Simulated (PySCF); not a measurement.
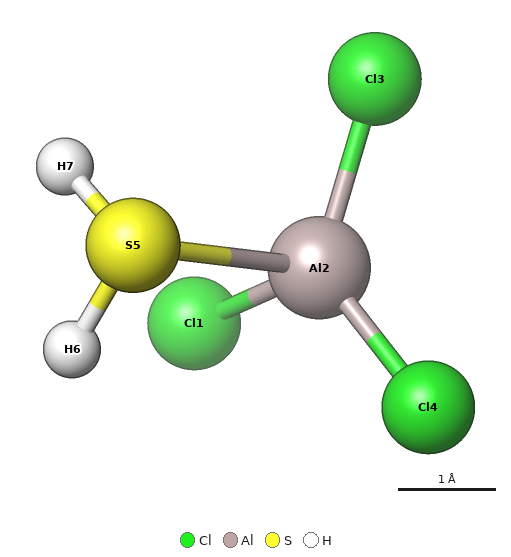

*The starting structure (ball-and-stick view, seen at a tilt; atoms are numbered from 1 in the order of the input). Sticks mark near contacts.*

Run report: AlH$_{2}$SCl$_{3}$, geometry relaxation

AlH$_{2}$SCl$_{3}$, computed with PBE0-D3(BJ)/def2-SVPD geometry optimisation, gas phase (PySCF 2.14.0).

Output
```
step   0  E = -2021.34612812  max force = 0.029214
step   1  E = -2021.35628505  max force = 0.007563
step   2  E = -2021.34475227  max force = 0.024559
step   3  E = -2021.35449331  max force = 0.012055
step   4  E = -2021.35623708  max force = 0.006547
step   5  E = -2021.35638724  max force = 0.005804
step   6  E = -2021.35679012  max force = 0.000866
step   7  E = -2021.35682415  max force = 0.000643
step   8  E = -2021.35684679  max force = 0.000404
step   9  E = -2021.35687203  max force = 0.000353
step  10  E = -2021.35687533  max force = 0.000188
optimisation converged
```

Trajectory as extended XYZ (Å, eV, eV/Å), 11 frames, from step=0 to step=10
```
7
Properties=species:S:1:pos:R:3:forces:R:3 step=0 energy=-55003.62977
Cl   -0.7241    0.3242   -1.8335   -0.4125   0.2021  -1.5023
Al   -0.0850    0.0500    0.0813   -0.9595   0.0265   0.5724
Cl    0.8360    1.6083    1.0092    0.7477   1.1062   0.6733
Cl    0.1978   -1.8634    0.7255    0.2460  -1.2689   0.4355
S    -2.5394    0.4715    1.2080    0.9624  -0.1973   0.8095
H    -3.1512   -0.1821    0.2382   -0.4822  -0.4576  -0.6840
H    -2.6433    1.6401    0.5833   -0.1019   0.5891  -0.3045
7
Properties=species:S:1:pos:R:3:forces:R:3 step=1 energy=-55003.90616
Cl   -0.7641    0.3695   -1.8800    0.0418  -0.0543   0.0259
Al   -0.2500    0.0678    0.1667    0.2686   0.0332  -0.1862
Cl    0.8175    1.6710    1.0608   -0.0309  -0.0772   0.0281
Cl    0.1324   -1.9185    0.7992   -0.0201   0.0655  -0.0243
S    -2.4120    0.4484    1.1629   -0.3889   0.1160  -0.1489
H    -3.1058   -0.2202    0.1969    0.1049   0.0801   0.1885
H    -2.5912    1.6489    0.5426    0.0246  -0.1632   0.1168
7
Properties=species:S:1:pos:R:3:forces:R:3 step=2 energy=-55003.59233
Cl   -0.8186    0.2838   -1.9470    0.4487   0.1139   0.1468
Al    0.0397    0.0931   -0.0079   -1.2629  -0.0565   0.6605
Cl    0.8299    1.6555    1.1890    0.1643  -0.1163  -0.4081
Cl    0.0983   -1.8698    0.7839    0.3230   0.0304  -0.1875
S    -2.4896    0.4627    1.2023    0.3896   0.0303  -0.3307
H    -3.1456   -0.2170    0.2293    0.0320   0.0698   0.0676
H    -2.6340    1.6517    0.5674   -0.0948  -0.0715   0.0514
7
Properties=species:S:1:pos:R:3:forces:R:3 step=3 energy=-55003.85740
Cl   -0.8038    0.3063   -1.9242    0.2313   0.0758   0.0980
Al   -0.1324    0.0980    0.0861   -0.6199  -0.0591   0.3324
Cl    0.8343    1.6595    1.1481    0.0296  -0.0716  -0.2379
Cl    0.1173   -1.8841    0.7887    0.1360   0.0193  -0.0778
S    -2.4420    0.4542    1.1757    0.2462   0.0497  -0.2655
H    -3.1198   -0.2184    0.2102    0.0463   0.0503   0.0825
H    -2.6069    1.6488    0.5526   -0.0695  -0.0645   0.0683
7
Properties=species:S:1:pos:R:3:forces:R:3 step=4 energy=-55003.90485
Cl   -0.7732    0.3386   -1.9085    0.1293   0.0094   0.0497
Al   -0.1777    0.0784    0.1178   -0.3367   0.0192   0.1577
Cl    0.8291    1.6632    1.1019    0.0169  -0.0637  -0.1001
Cl    0.1295   -1.9052    0.7903    0.0598   0.0348  -0.0485
S    -2.4378    0.4567    1.1730    0.1618  -0.0067  -0.1396
H    -3.1161   -0.2177    0.2114    0.0081   0.0222   0.0510
H    -2.6090    1.6492    0.5519   -0.0391  -0.0153   0.0298
7
Properties=species:S:1:pos:R:3:forces:R:3 step=5 energy=-55003.90894
Cl   -0.7130    0.3796   -1.8908   -0.0580  -0.0514  -0.0141
Al   -0.2592    0.0688    0.1627    0.2985   0.0373  -0.1904
Cl    0.8291    1.6592    1.0409   -0.0217   0.0046   0.1084
Cl    0.1394   -1.9130    0.7817   -0.0449  -0.0161   0.0165
S    -2.4297    0.4504    1.1700   -0.1167   0.0332   0.0811
H    -3.1200   -0.2209    0.2178   -0.0344  -0.0258  -0.0060
H    -2.6047    1.6440    0.5538   -0.0227   0.0183   0.0045
7
Properties=species:S:1:pos:R:3:forces:R:3 step=6 energy=-55003.91990
Cl   -0.7340    0.3540   -1.9063    0.0167   0.0046   0.0154
Al   -0.2279    0.0819    0.1402    0.0349  -0.0089  -0.0287
Cl    0.8340    1.6561    1.0779   -0.0205  -0.0039   0.0040
Cl    0.1328   -1.9014    0.7794    0.0021  -0.0222  -0.0001
S    -2.4318    0.4523    1.1708    0.0305   0.0234  -0.0019
H    -3.1211   -0.2211    0.2189   -0.0192  -0.0111   0.0012
H    -2.6080    1.6453    0.5543   -0.0445   0.0180   0.0101
7
Properties=species:S:1:pos:R:3:forces:R:3 step=7 energy=-55003.92083
Cl   -0.7227    0.3548   -1.9080    0.0166  -0.0042   0.0095
Al   -0.2200    0.0735    0.1374   -0.0073   0.0274  -0.0103
Cl    0.8319    1.6499    1.0820    0.0006  -0.0045   0.0074
Cl    0.1375   -1.9115    0.7744   -0.0127   0.0015  -0.0019
S    -2.4305    0.4627    1.1697    0.0330  -0.0299  -0.0232
H    -3.1200   -0.2215    0.2245   -0.0192   0.0055   0.0204
H    -2.6268    1.6531    0.5538   -0.0111   0.0042  -0.0020
7
Properties=species:S:1:pos:R:3:forces:R:3 step=8 energy=-55003.92144
Cl   -0.7132    0.3587   -1.9103    0.0208   0.0026  -0.0018
Al   -0.2161    0.0763    0.1353   -0.0118   0.0138  -0.0114
Cl    0.8321    1.6477    1.0916    0.0049  -0.0004   0.0030
Cl    0.1318   -1.9111    0.7707   -0.0065  -0.0003  -0.0006
S    -2.4243    0.4623    1.1649    0.0022  -0.0104  -0.0057
H    -3.1251   -0.2240    0.2299   -0.0082  -0.0002   0.0144
H    -2.6338    1.6524    0.5521   -0.0013  -0.0051   0.0021
7
Properties=species:S:1:pos:R:3:forces:R:3 step=9 energy=-55003.92213
Cl   -0.6783    0.3742   -1.9219    0.0050   0.0123  -0.0051
Al   -0.2097    0.0834    0.1273   -0.0181  -0.0128  -0.0002
Cl    0.8363    1.6423    1.1051    0.0016   0.0075   0.0026
Cl    0.1205   -1.9097    0.7565   -0.0021  -0.0019   0.0016
S    -2.4191    0.4605    1.1623    0.0051   0.0158   0.0001
H    -3.1395   -0.2319    0.2478    0.0046  -0.0115  -0.0040
H    -2.6502    1.6482    0.5521    0.0039  -0.0095   0.0050
7
Properties=species:S:1:pos:R:3:forces:R:3 step=10 energy=-55003.92222
Cl   -0.6702    0.3837   -1.9247    0.0004   0.0089  -0.0032
Al   -0.2108    0.0848    0.1251   -0.0044  -0.0091   0.0007
Cl    0.8341    1.6409    1.1091    0.0051   0.0063   0.0028
Cl    0.1139   -1.9103    0.7518   -0.0008  -0.0014  -0.0010
S    -2.4158    0.4606    1.1624   -0.0097   0.0042   0.0006
H    -3.1383   -0.2369    0.2529    0.0067  -0.0045   0.0006
H    -2.6534    1.6463    0.5513    0.0026  -0.0045  -0.0005
```

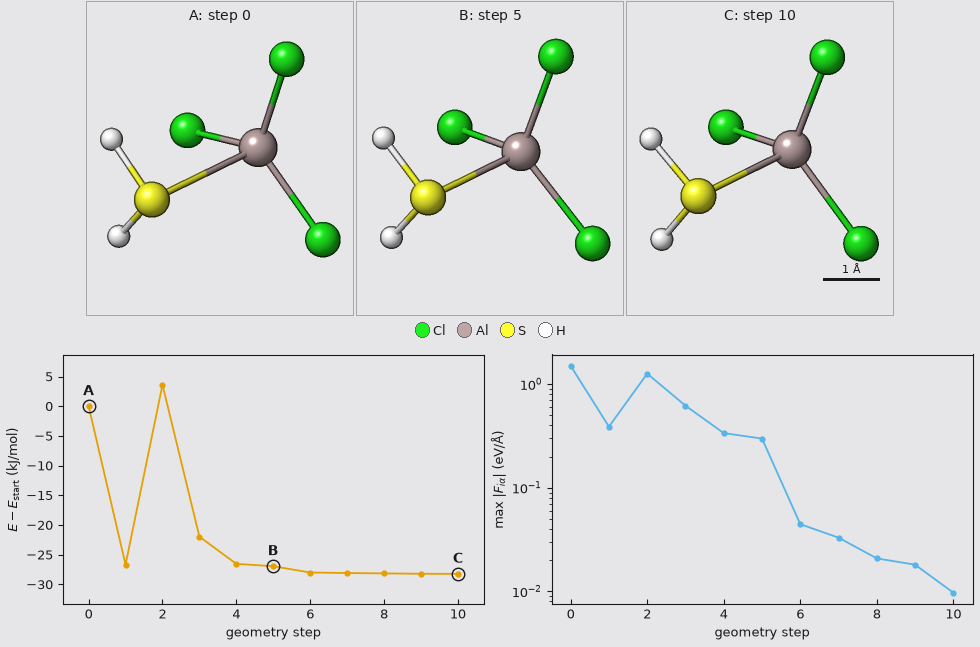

*Frames of the relaxation (ball-and-stick view, seen at a tilt) above the curves, on which the letters mark them (steps are counted from 0).*

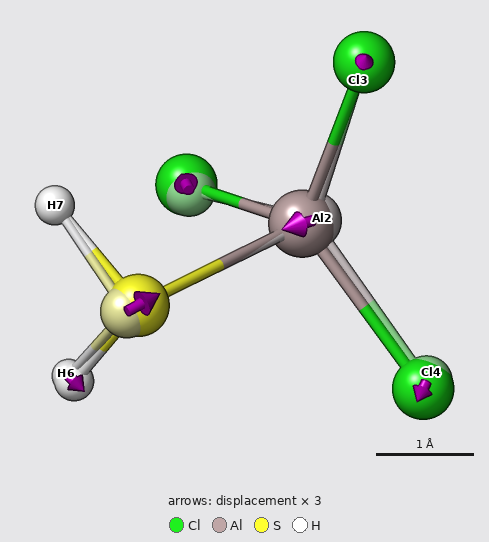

*Start (faint) and end (solid) with the displacements as pink arrows, magnified 3 times (ball-and-stick view, seen at a tilt). The two geometries are laid on each other by the best rigid fit.*

The energy falls by 28.2 kJ/mol in 10 geometry steps. Largest force component: 1.5 eV/Å at the start, 0.0097 eV/Å at the end. The atom that moves furthest after the best rigid fit is S5 (0.15 Å). Largest moves by element: S 0.15 Å, Al 0.13 Å, Cl 0.11 Å, H 0.08 Å. Distances before and after: Al2–S5 2.733 → 2.466 Å, Al2–Cl3 2.034 → 2.117 Å, Al2–Cl4 2.039 → 2.116 Å, S5–H6 1.320 → 1.355 Å. Among the angles that change: Cl1–Al2–S5 94.9° → 101.0°, Al2–S5–H7 90.7° → 95.8°, Al2–S5–H6 92.1° → 96.7°. (Atoms are counted from 1 in the order of the input.)

The run was set up as follows.

Input file
```
{"job": {"xc": "PBE0", "basis": "def2-SVPD", "d3": "d3bj", "grid": 2, "kind": "geom", "shake": 0.01}, "charge": 0, "multiplicity": 1, "parts": [{"atoms": "0-3", "charge": 0, "multiplicity": 1}, {"atoms": "4-6", "charge": 0, "multiplicity": 1}]}
Cl    -0.724129     0.324222    -1.833502
Al    -0.085036     0.049964     0.081314
Cl     0.835969     1.608291     1.009185
Cl     0.197792    -1.863347     0.725475
S     -2.539396     0.471523     1.208000
H     -3.151196    -0.182091     0.238247
H     -2.643319     1.640051     0.583294
```

The first line tells a small driver script what to run in PySCF; the rest is the geometry in Å.

Launched with:
```bash
OMP_NUM_THREADS=1 python <driver script> task.json out
```

Key numbers

```csv
quantity,value
outcome,converged
total energy,−2021.356875 hartree
dipole moment,4.86 D
point group,C1
hardware,"1 CPU thread, shared host"
wall time,69 s
peak memory,0.71 GiB
```

Hardware used: one thread of Intel Xeon 6975P-C. The machine was shared with other jobs.
